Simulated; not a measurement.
# Geometry relaxation of CO

The run: geometry relaxation of CO (molecule in a box, 2 atoms in the cell). Method and program: DFT PBE, scalar-relativistic, plane waves, PAW, no spin polarisation.

It belongs to a series of runs on one base structure; here: gas reference in a box. Figures and captions count atoms from 1; the log counts them from 0 in places.

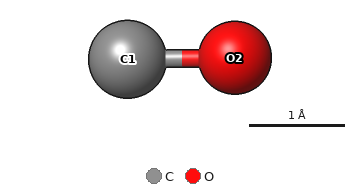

Fig. 1: The input geometry (ball-and-stick view of the molecule without its box, seen at a tilt; atoms are numbered from 1 in the order of the input). Bond lengths as drawn: C–O 1.13 Å.

## The input
```yaml
crystal:
  lattice:
    - [14.0, 0.0, 0.0]
    - [0.0, 14.5, 0.0]
    - [0.0, 0.0, 15.0]
  atoms:
    - { symbol: C, position: [0.5009633264, 0.4994906331, 0.462257789] }
    - { symbol: O, position: [0.4990366736, 0.5005093669, 0.537742211] }
  symmetry: { detect: false }
basis:
  ecutwfc: 420
kpoints:
  mp_grid: { grid: [1, 1, 1] }
hamiltonian:
  xc: pbe
scf:
  occupations: { method: gaussian, width: 0.005 }
output:
  forces: true
  eigenvalues: true
relax:
  adjacent_minimum: "off"
  f_tol: 0.01
  max_steps: 120
```

Machine: 4 threads of Arm Neoverse V1, 24 GiB of memory available, shared host.

Launch command:
```bash
dft run input.yaml --threads 4 --pin off --max-ram 11264MiB --backend cpu --events-out ev --progress --plain --runs-dir out
```

## The program's output
```
Engine: dft, aarch64-unknown-linux-gnu
Pseudopotentials: kind: paw
Pseudopotential: C, paw, valence charge 4, recommended cutoff 420 eV (normal), C.paw
Pseudopotential: O, paw, valence charge 6, recommended cutoff 420 eV (normal), O.paw
Functional definition: PBE
  parameter kappa = 0.804
  parameter beta = 0.06672455060314922
  exchange = pbe_x(kappa = kappa, mu = beta*pi^2/3)
  correlation = pbe_c(beta = beta)
Crystal: 2 atoms, lattice volume = 3045.000 Å³
Basis set: ecut = 420 eV, 59533 PW (Γ), exchange–correlation on 192×200×216 points (8 copies of the dense FFT grid, shifted against one another)
Bands: 9, of which v1, the nominal top of the filled ones, is band 5 counted from 1 (4 counted from 0)
Symmetry: 1 space group operations
k-points: 1
Non-local potential: C, projectors of the file, l = 0: 2, l = 1: 2, l = 2: 1
Non-local potential: O, projectors of the file, l = 0: 2, l = 1: 2, l = 2: 1
PAW form: soft (Blöchl's): semilocal exchange-correlation on the pseudo side does not see the compensation charge
PAW one-centre angular grid: C, 110 points (default); XC on 64 Gauss nodes
PAW one-centre angular grid: O, 110 points (default); XC on 64 Gauss nodes
Initial density: superposition of atomic densities (neutral atoms: chi_scale 0, normalization atom), corrected by the library's trained network
Initial wavefunctions: pseudopotential atomic-orbital guess
Functional: x = pbe(κ = 0.804, μ = 0.2195149727645171), c = pbe(β = 0.06672455060314922)
SCF iter   1: F=—  HF=-816.602011 eV  |F-HF|=—  |Δ(HF+E_count)|=         —  Δρ=8.45e-4  dr2=1.62e-2  ethr=1.77e-3  ⟨swp⟩=6.0  Hψ=76  notcnv=0
preconditioner: auto → Resta (q_TF=auto, 1.052 Å⁻¹)  ε∞=1.0  [insulator: Δε(μ)=6.982 eV  Ē_g=10.559 eV  σ=0.005 eV  W_gap=1.00  n_scr=64 (ndim 8)  ℏωp=1.9 eV  f_vac=0.955  D(μ)=0.00/eV (n_scr^D=0)  ε∞_Penn≈1.0  vacuum switching on, ρ_ref=8.1e-3 e/Å³]
SCF iter   2: F=—  HF=-816.608199 eV  |F-HF|=—  |Δ(HF+E_count)|=   6.19e-3  Δρ=6.38e-4  dr2=1.14e-2  ethr=1.62e-4  ⟨swp⟩=4.0  Hψ=29  notcnv=0
SCF iter   3: F=—  HF=-816.606648 eV  |F-HF|=—  |Δ(HF+E_count)|=   1.55e-3  Δρ=1.91e-4  dr2=6.99e-4  ethr=1.14e-4  ⟨swp⟩=3.0  Hψ=16  notcnv=0
SCF iter   4: F=—  HF=-816.608150 eV  |F-HF|=—  |Δ(HF+E_count)|=   1.50e-3  Δρ=5.08e-5  dr2=3.38e-5  ethr=6.99e-6  ⟨swp⟩=7.0  Hψ=25  notcnv=0
SCF iter   5: F=—  HF=-816.608608 eV  |F-HF|=—  |Δ(HF+E_count)|=   4.58e-4  Δρ=7.26e-6  dr2=6.38e-7  ethr=2.50e-8  ⟨swp⟩=9.0  Hψ=78  notcnv=0
iter 6 did not close the SCF: its close was put off until two iterations running show no level that it waits for move by more than its bar (scf_convergence_deferred on its scf_iter line)
SCF iter   6: F=-816.608639 eV  HF=-816.608639 eV  |F-HF|=2.92e-7  |Δ(HF+E_count)|=   3.08e-5  Δρ=1.35e-6  dr2=2.68e-8  ethr=6.38e-9  ⟨swp⟩=7.0  Hψ=74  notcnv=0
iter 7 did not close the SCF: its close was put off until two iterations running show no level that it waits for move by more than its bar (scf_convergence_deferred on its scf_iter line)
SCF iter   7: F=-816.608639 eV  HF=-816.608639 eV  |F-HF|=4.61e-10  |Δ(HF+E_count)|=   3.02e-7  Δρ=1.56e-7  dr2=5.74e-10  ethr=2.68e-10  ⟨swp⟩=6.0  Hψ=55  notcnv=0
SCF iter   8: F=-816.608639 eV  HF=-816.608639 eV  |F-HF|=1.14e-9  |Δ(HF+E_count)|=  3.22e-10  Δρ=2.91e-8  dr2=1.39e-11  ethr=5.74e-12  ⟨swp⟩=1.0  Hψ=26  notcnv=0
SCF 1 converged in 8 iterations: F = -816.608639 eV  dr2 = 1.39e-11
  greatest PAW one-centre occupation: 0.896 electrons in one spin orbital (limit 2), on the O atom at site 1 (counted from 0), in its partial waves of l = 0
relax step   1: F+E_penalty+E_count = -816.60863948 eV  Δ(F+E_penalty+E_count) = +0.000e0 eV  max|allowed force component| = 2.889e-1 eV/Å  Δτ_max = 0.0000 Å  (8 SCF iters, dr2 threshold 2.50e-6 eV, accepted)
Initial density: handed on by an earlier stage of this run
Initial wavefunctions: those handed on with the density
iter 1 solved again at ethr=1.08e-6 eV; its pass at ethr=3.10e-3 eV (dr2=1.08e-4 eV) is discarded
SCF iter   1: F=—  HF=-816.609069 eV  |F-HF|=—  |Δ(HF+E_count)|=         —  Δρ=7.71e-5  dr2=1.36e-4  ethr=1.08e-6  ⟨swp⟩=3.0  Hψ=46  notcnv=0
preconditioner: auto → Resta (q_TF=auto, 1.052 Å⁻¹)  ε∞=1.0  [insulator: Δε(μ)=6.971 eV  Ē_g=10.694 eV  σ=0.005 eV  W_gap=1.00  n_scr=64 (ndim 8)  ℏωp=1.9 eV  f_vac=0.962  D(μ)=0.00/eV (n_scr^D=0)  ε∞_Penn≈1.0  vacuum switching on, ρ_ref=8.3e-3 e/Å³]
SCF iter   2: F=—  HF=-816.609003 eV  |F-HF|=—  |Δ(HF+E_count)|=   6.62e-5  Δρ=3.07e-5  dr2=1.67e-5  ethr=1.08e-6  ⟨swp⟩=2.0  Hψ=16  notcnv=0
SCF iter   3: F=—  HF=-816.609004 eV  |F-HF|=—  |Δ(HF+E_count)|=   1.14e-6  Δρ=2.49e-5  dr2=1.61e-5  ethr=5.22e-8  ⟨swp⟩=11.0  Hψ=57  notcnv=0
SCF iter   4: F=-816.609001 eV  HF=-816.609001 eV  |F-HF|=1.49e-7  |Δ(HF+E_count)|=   3.04e-6  Δρ=6.33e-6  dr2=4.37e-7  ethr=5.22e-8  ⟨swp⟩=6.0  Hψ=54  notcnv=0
SCF 2 converged in 4 iterations: F = -816.609001 eV  dr2 = 4.37e-7
  greatest PAW one-centre occupation: 0.895 electrons in one spin orbital (limit 2), on the O atom at site 1 (counted from 0), in its partial waves of l = 0
relax step   2: F+E_penalty+E_count = -816.60900095 eV  Δ(F+E_penalty+E_count) = -3.615e-4 eV  max|allowed force component| = 1.499e-2 eV/Å  Δτ_max = 0.0012 Å  (4 SCF iters, dr2 threshold 5.22e-6 eV, accepted)
SCF iter   1: F=—  HF=-816.609023 eV  |F-HF|=—  |Δ(HF+E_count)|=         —  Δρ=9.46e-6  dr2=8.25e-7  ethr=4.09e-8  ⟨swp⟩=2.0  Hψ=30  notcnv=0
preconditioner: auto → Resta (q_TF=auto, 1.052 Å⁻¹)  ε∞=1.0  [insulator: Δε(μ)=6.972 eV  Ē_g=10.701 eV  σ=0.005 eV  W_gap=1.00  n_scr=64 (ndim 8)  ℏωp=1.9 eV  f_vac=0.962  D(μ)=0.00/eV (n_scr^D=0)  ε∞_Penn≈1.0  vacuum switching on, ρ_ref=8.3e-3 e/Å³]
SCF iter   2: F=—  HF=-816.609002 eV  |F-HF|=—  |Δ(HF+E_count)|=   2.11e-5  Δρ=4.24e-6  dr2=1.64e-7  ethr=8.25e-9  ⟨swp⟩=2.0  Hψ=22  notcnv=0
SCF iter   3: F=—  HF=-816.609002 eV  |F-HF|=—  |Δ(HF+E_count)|=   1.70e-7  Δρ=3.01e-6  dr2=2.64e-7  ethr=1.00e-9  ⟨swp⟩=7.0  Hψ=43  notcnv=0
SCF iter   4: F=-816.609002 eV  HF=-816.609002 eV  |F-HF|=5.27e-10  |Δ(HF+E_count)|=   5.13e-8  Δρ=4.54e-7  dr2=3.35e-9  ethr=1.00e-9  ⟨swp⟩=3.0  Hψ=36  notcnv=0
SCF 3 converged in 4 iterations: F = -816.609002 eV  dr2 = 3.35e-9
relax step   3: F+E_penalty+E_count = -816.60900219 eV  Δ(F+E_penalty+E_count) = -1.242e-6 eV  max|allowed force component| = 1.444e-3 eV/Å  Δτ_max = 0.0001 Å  (4 SCF iters, accepted)
```

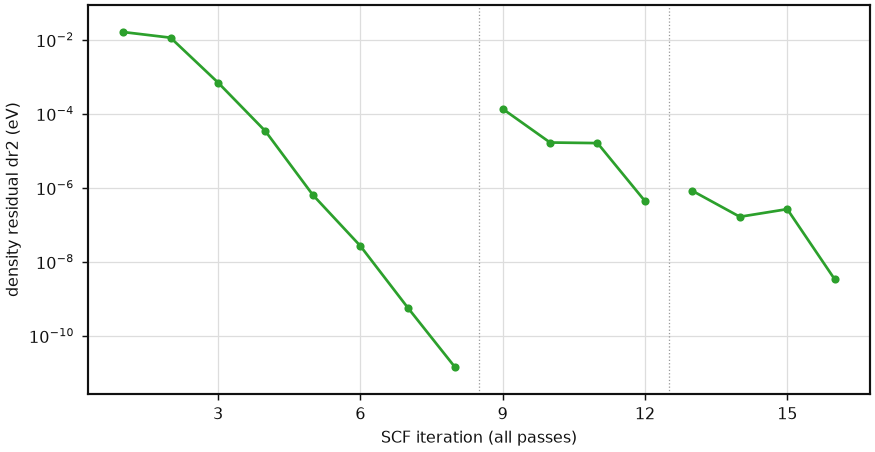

Fig. 2: Convergence of the self-consistent field: density residual dr2 against the SCF iteration. The dotted lines part the SCF passes of the relaxation: geometry steps, rejected trials and re-solves on a re-selected basis. The passes take 8, 4 and 4 iterations.

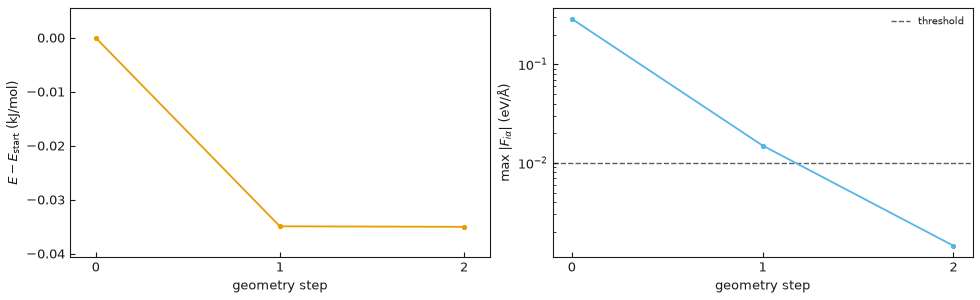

Fig. 3: Progress of the relaxation, step by step (the first geometry is step 0 here and step 1 in the log). No atom moves by more than 0.005 Å after the best rigid fit. Over 2 geometry steps the energy falls by 0.04 kJ/mol. Largest force component: 0.29 eV/Å at the start, 0.0014 eV/Å at the end.

```
SCF converged after 4 iterations
Free energy (F): -816.609002 eV
Harris-Foulkes:  -816.609002 eV  (|F-HF|=5.27e-10)
Internal energy: -816.609002 eV  (E = F + TS)
E sigma→0 (E₀):  -816.609002 eV
Fermi energy:    -5.500784 eV
--- Per-component energies (eV) ---
  E_band       = -151.396570
  E_kinetic    = 253.056845
  E_local      = -1581.644820  (includes V_loc(G=0)·N_el)
  E_nonlocal   = 77.847314
  E_hartree    = 644.001096
  E_xc         = -117.145211
  E_vxc        = -147.077899  (∫ρ·V_xc dr)
  E_paw        = -256.655350  (= ΣΔE_a)
  E_vpaw       = -41.581309  (= ΣTr[D̂ρ^β])
  E_aug_tail   = 0.002446  (compensation charges beyond the density's cutoff)
  E_ewald      = 163.928679
  E_smearing   = -0.000000  (= −TS)
  E_closure    = 0.000000  (closes the sum)
  Σ components = -816.609002   (vs F -816.609002, Δ=0.00e0)
--- Forces (eV/Å), atoms counted from 1 ---
  atom   1  C     -0.00009026     0.00003300    -0.00142523
  atom   2  O      0.00008904    -0.00003203     0.00146364
  max |Σ_I F_I| component: 3.84e-5 eV/Å
--- Band table (eV) ---
  k-point 0: bands = ["-29.1747", "-14.0755", "-11.7305", "-11.7305", "-8.9870", "-2.0146", "-2.0146", "-0.1319", "0.4409"]
--- Relaxed structure (3 steps of the walk, 3 accepted, 0 SCFs on fresh bases) ---
  F+E_penalty+E_count = -816.60900219 eV   max|allowed force component| = 1.444e-3 eV/Å
  atoms:
    - { symbol: C, position: [0.5009651966098069, 0.49948961032418754, 0.4621743400569822] }
    - { symbol: O, position: [0.499034803390193, 0.5005103896758125, 0.5378256599430177] }
```

## Trajectory as extended XYZ (Å, eV, eV/Å), 3 frames, from step=1 to step=3
```
2
Lattice="14.0000 0.0000 0.0000 0.0000 14.5000 0.0000 0.0000 0.0000 15.0000" Properties=species:S:1:pos:R:3:forces:R:3 step=1 energy=-816.60864
C     7.0135    7.2426    6.9339    0.0068  -0.0037  -0.2889
O     6.9865    7.2574    8.0661   -0.0068   0.0037   0.2889
2
Lattice="14.0000 0.0000 0.0000 0.0000 14.5000 0.0000 0.0000 0.0000 15.0000" Properties=species:S:1:pos:R:3:forces:R:3 step=2 energy=-816.60900
C     7.0135    7.2426    6.9327    0.0002  -0.0001  -0.0150
O     6.9865    7.2574    8.0673   -0.0002   0.0001   0.0150
2
Lattice="14.0000 0.0000 0.0000 0.0000 14.5000 0.0000 0.0000 0.0000 15.0000" Properties=species:S:1:pos:R:3:forces:R:3 step=3 energy=-816.60900
C     7.0135    7.2426    6.9326   -0.0001   0.0000  -0.0014
O     6.9865    7.2574    8.0674    0.0001   0.0000   0.0015
```

## Key numbers

```csv
quantity,value
outcome,converged
electrons treated,10
free energy,−816.6090 eV
Fermi energy,−5.501 eV
gap on the k-point mesh,6.97 eV
final volume,3045.00 Å³
largest force (length of the vector) at the end,0.001 eV/Å
wall time,8.3 s (CPU time 29 s)
peak memory,1.3 GiB
```
